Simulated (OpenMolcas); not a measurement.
## C₃H₄AlF: excited-state calculation (part 1 of 3)

C₃H₄AlF, SMILES C#[C][Al]([CH3])[F], computed with RASPT2/ANO-S-VDZ (OpenMolcas 26.06).

The geometry comes from this level: PBE0-D4/def2-TZVP.

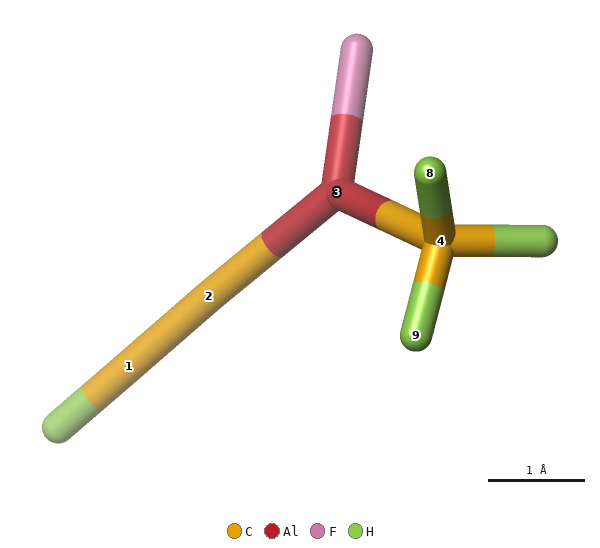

The structure as given in the input (stick view, seen at a tilt; atoms are numbered from 1 in the order of the input). Sticks mark near contacts.

Input:
```
&GATEWAY
  COORD = mol.xyz
  BASIS = ANO-S-VDZ
  GROUP = NoSym

&SEWARD

&RASSCF
  FILEORB = $CurrDir/step2.RasOrb
  SPIN = 1
  NACTEL = 4 3 0
  INACTIVE = 20
  RAS1 = 1
  RAS2 = 3
  CIROOT = 3 3 1
  ORBLISTING = Nothing
  ORBAPPEAR = Compact

&CASPT2
  MULTISTATE = all
  NOMULTISTATE
```

File mol.xyz:
```
9

C      0.214800     2.769900     0.344200
C      0.305500     1.631300    -0.055000
Al     0.406600    -0.178300    -0.626600
C     -0.438400    -1.662200     0.274100
F      1.286200    -0.460300    -1.993400
H      0.139200     3.776200     0.690400
H     -1.159600    -2.156900    -0.383600
H      0.298900    -2.419800     0.555700
H     -0.964600    -1.346100     1.177300
```

Command:
```bash
export MOLCAS_MEM=1860
pymolcas step16.input > step16.log
```

The program's output:
```
--- Start Module: gateway ---

                                              &GATEWAY

                       available to each process: 1.9 GB of memory, 1 thread

++    Symmetry information:
      ---------------------

                    Character Table for C1

                             E
                    a        1  x, y, xy, Rz, z, xz, Ry, yz, Rx, I
--

++    Basis set information:
      ----------------------

      Basis set label: C.ANO-S...3S2P.

      Electronic valence basis set:
      ------------------
      Associated Effective Charge   6.000000 au
      Associated Actual Charge      6.000000 au
      Nuclear Model: Point charge

      Shell  nPrim  nBasis  Cartesian Spherical Contaminant
         s      10       3        X
         p       6       2        X

      Basis set label: AL.ANO-S...4S3P.

      Electronic valence basis set:
      ------------------
      Associated Effective Charge  13.000000 au
      Associated Actual Charge     13.000000 au
      Nuclear Model: Point charge

      Shell  nPrim  nBasis  Cartesian Spherical Contaminant
         s      13       4        X
         p      10       3        X

      Basis set label: C.ANO-S...3S2P.

      Electronic valence basis set:
      ------------------
      Associated Effective Charge   6.000000 au
      Associated Actual Charge      6.000000 au
      Nuclear Model: Point charge

      Shell  nPrim  nBasis  Cartesian Spherical Contaminant
         s      10       3        X
         p       6       2        X

      Basis set label: F.ANO-S...3S2P.

      Electronic valence basis set:
      ------------------
      Associated Effective Charge   9.000000 au
      Associated Actual Charge      9.000000 au
      Nuclear Model: Point charge

      Shell  nPrim  nBasis  Cartesian Spherical Contaminant
         s      10       3        X
         p       6       2        X

      Basis set label: H.ANO-S...2S.

      Electronic valence basis set:
      ------------------
      Associated Effective Charge   1.000000 au
      Associated Actual Charge      1.000000 au
      Nuclear Model: Point charge

      Shell  nPrim  nBasis  Cartesian Spherical Contaminant
         s       7       2        X
--

++    Molecular structure info:
      -------------------------

                    ************************************************
                    **** Cartesian Coordinates / bohr, angstrom ****
                    ************************************************

     Center  Label                x              y              z                     x              y              z
        1      C1               0.405913       5.234352       0.650444              0.214800       2.769900       0.344200
        2      C2               0.577311       3.082710      -0.103935              0.305500       1.631300      -0.055000
        3      AL3              0.768363      -0.336938      -1.184102              0.406600      -0.178300      -0.626600
        4      C4              -0.828456      -3.141103       0.517974             -0.438400      -1.662200       0.274100
        5      F5               2.430566      -0.869841      -3.766980              1.286200      -0.460300      -1.993400
        6      H6               0.263050       7.135984       1.304667              0.139200       3.776200       0.690400
        7      H7              -2.191326      -4.075950      -0.724899             -1.159600      -2.156900      -0.383600
        8      H8               0.564839      -4.572759       1.050121              0.298900      -2.419800       0.555700
        9      H9              -1.822830      -2.543760       2.224775             -0.964600      -1.346100       1.177300

                    ***************************************
                    *    InterNuclear Distances / bohr    *
                    ***************************************

               1 C1            2 C2            3 AL3           4 C4            5 F5            6 H6
    1 C1       0.000000
    2 C2       2.286488        0.000000
    3 AL3      5.876751        3.591275        0.000000
    4 C4       8.466963        6.410835        3.648319        0.000000
    5 F5       7.802181        5.698694        3.117397        5.843003        0.000000
    6 H6       2.016090        4.302551        7.892647       10.364786        9.721777        0.000000
    7 H7       9.763143        7.700479        4.790703        2.067871        6.394942       11.655495
    8 H8       9.816539        7.741977        4.793261        2.067388        6.355863       11.715397
    9 H9       8.242867        6.545284        4.817134        2.063678        7.536213        9.944593

               7 H7            8 H8            9 H9
    7 H7       0.000000
    8 H8       3.315715        0.000000
    9 H9       3.344244        3.346283        0.000000

                    *******************************************
                    *    InterNuclear Distances / angstrom    *
                    *******************************************

               1 C1            2 C2            3 AL3           4 C4            5 F5            6 H6
    1 C1       0.000000
    2 C2       1.209957        0.000000
    3 AL3      3.109843        1.900421        0.000000
    4 C4       4.480524        3.392468        1.930607        0.000000
    5 F5       4.128736        3.015619        1.649655        3.091984        0.000000
    6 H6       1.066869        2.276812        4.176609        5.484808        5.144543        0.000000
    7 H7       5.166433        4.074918        2.535131        1.094270        3.384058        6.167822
    8 H8       5.194689        4.096878        2.536485        1.094014        3.363378        6.199521
    9 H9       4.361937        3.463615        2.549118        1.092051        3.987992        5.262452

               7 H7            8 H8            9 H9
    7 H7       0.000000
    8 H8       1.754601        0.000000
    9 H9       1.769698        1.770777        0.000000

                    **************************************
                    *    Valence Bond Angles / degree    *
                    **************************************
                          Atom centers                 Phi
                      2 C2       1 C1       6 H6       179.59
                      7 H7       4 C4       8 H8       106.61
                      7 H7       4 C4       9 H9       108.08
                      8 H8       4 C4       9 H9       108.20
--

            Nuclear Potential Energy            179.12500938 au

--- Stop Module: gateway /rc=_RC_ALL_IS_WELL_ ---

--- Start Module: seward ---

                                              &SEWARD

                       available to each process: 1.9 GB of memory, 1 thread

               SEWARD will generate:
                  Multipole Moment integrals up to order  2
                  Kinetic Energy integrals
                  Nuclear Attraction integrals (point charge)
                  One-Electron Hamiltonian integrals
                  Velocity integrals
                  Orbital angular momentum around (  0.7622   0.3768  -1.0098 )
                  Velocity quadrupole around (  0.7622   0.3768  -1.0098 )
                  Two-Electron Repulsion integrals

                   Integrals are discarded if absolute value <: 1.00E-14
                   Integral cutoff threshold is set to       <: 1.00E-16

            Nuclear Potential Energy            179.12500938 au

      Basis set specifications :
      Symmetry species         a
      Basis functions           57

--- Stop Module: seward /rc=_RC_ALL_IS_WELL_ ---
--- Module seward spent 2 seconds ---

--- Start Module: rasscf ---

                                              &RASSCF

                       available to each process: 1.9 GB of memory, 1 thread

 ******************** WARNING *********************
 ###############################################################################
 ###    WARNING: Too many holes in Ras1.                                     ###
 ###############################################################################
 You allow too many holes in Ras1 NHOLE1=     3
 Cannot be more than 2*Nr of Ras1 orbitals=     2
 NHOLE1 has been reset to      2
 **************************************************

      Header of the ONEINT file:
      --------------------------

      OrdInt status: non-squared

      Cartesian coordinates in angstrom:
      -----------------------------------------------------
      No.  Label        X            Y            Z
      -----------------------------------------------------
       1   C1         0.21480000   2.76990000   0.34420000
       2   C2         0.30550000   1.63130000  -0.05500000
       3   AL3        0.40660000  -0.17830000  -0.62660000
       4   C4        -0.43840000  -1.66220000   0.27410000
       5   F5         1.28620000  -0.46030000  -1.99340000
       6   H6         0.13920000   3.77620000   0.69040000
       7   H7        -1.15960000  -2.15690000  -0.38360000
       8   H8         0.29890000  -2.41980000   0.55570000
       9   H9        -0.96460000  -1.34610000   1.17730000
      -----------------------------------------------------
      Nuclear repulsion energy =  179.12500938

++    Wave function specifications:
      -----------------------------

      Number of closed shell electrons          40
      Number of electrons in active shells       4
      Max number of holes in RAS1 space          2
      Max nr of electrons in RAS3 space          0
      Number of inactive orbitals               20
      Number of active orbitals                  4
      Number of secondary orbitals              33
      Spin quantum number                      0.0
      State symmetry                             1
--

++    Orbital specifications:
      -----------------------

      Symmetry species                           1
                                                 a
      Frozen orbitals                            0
      Inactive orbitals                         20
      Active orbitals                            4
      RAS1 orbitals                              1
      RAS2 orbitals                              3
      RAS3 orbitals                              0
      Secondary orbitals                        33
      Deleted orbitals                           0
      Number of basis functions                 57
--

++    CI expansion specifications:
      ----------------------------

      Number of CSFs                            20
      Number of spin combinations               21
      Number of determinants                    36
      Number of root(s) required                 3
      Root chosen for geometry opt.              3
      CI roots used                              1     2     3
      weights                                0.333 0.333 0.333
      highest root included in the CI            3
      max. size of the explicit Hamiltonian     20
--

++    Optimization specifications:
      ----------------------------

      RASSCF algorithm: Conventional
      Maximum number of macro iterations       200
      Maximum number of SX iterations          100
      Threshold for RASSCF energy            1.000E-08
      Threshold for max MO rotation          1.000E-01
      Threshold for max BLB element          1.000E-04
      Level shift parameter                  5.000E-01
      Make Quasi-Newton update
--

      The MO-coefficients are taken from the file:
      step2.RasOrb
      Title: RASSCF average (pseudo-natural) orbitals

      Total molecular charge    0.00

      ************************************************************************************************************************
      *                                            Wave function control section                                             *
      ************************************************************************************************************************

                                         RASSCF iterations: Energy and convergence statistics
                                         ----------------------------------------------------

          iter iter root      energy       change     param      element    value   shift minimum  type update hh:mm:ss
 Nr of preliminary CI iterations:   1
        1   1    3    0  -457.15193031    0.00E+00  -8.17E-06   20  31 1 -2.72E-06   0.46   0.00    SX    NO    0:00:00
        2   1    3    0  -457.15193031   -1.27E-10   5.02E-06   20  28 1 -1.66E-06   0.46   0.00    SX    NO    0:00:00
        3   1    2    0  -457.15193031   -4.35E-11   3.21E-06   20  28 1 -1.13E-06   0.46   0.00    SX    NO    0:00:00
        4   1    2    0  -457.15193031   -2.06E-11   2.11E-06   20  28 1 -7.54E-07   0.46   0.00    SX    NO    0:00:00
      Convergence after  4 iterations
        5   1    2    0  -457.15193031   -7.96E-12   2.11E-06   20  28 1 -5.10E-07   0.46   0.00    SX    NO    0:00:00

      ************************************************************************************************************************
                                                      Wave function printout:
                       occupation of active orbitals, and spin coupling of open shells (u,d: Spin up or down)
      ************************************************************************************************************************

      Note: transformation to natural orbitals
      has been made, which may change the order of the CSFs.

      printout of CI-coefficients larger than  0.05 for root  1
      energy=    -457.321986
      conf/sym  1111     Coeff  Weight
             1  2200  -0.96850 0.93799
             8  2002   0.15058 0.02268
            10  udud   0.11491 0.01320
            12  0220   0.11743 0.01379
            15  uudd  -0.09772 0.00955

      printout of CI-coefficients larger than  0.05 for root  2
      energy=    -457.080731
      conf/sym  1111     Coeff  Weight
             2  2ud0   0.97495 0.95054
             5  u20d  -0.19459 0.03787
            16  u02d   0.10024 0.01005
```

The OpenMolcas run behind this (9 atoms in its input) took 6.9 s (wall time) on one thread of Intel Xeon Platinum 8259CL (Skylake/Cascade Lake). The host was shared, so the time is rough.
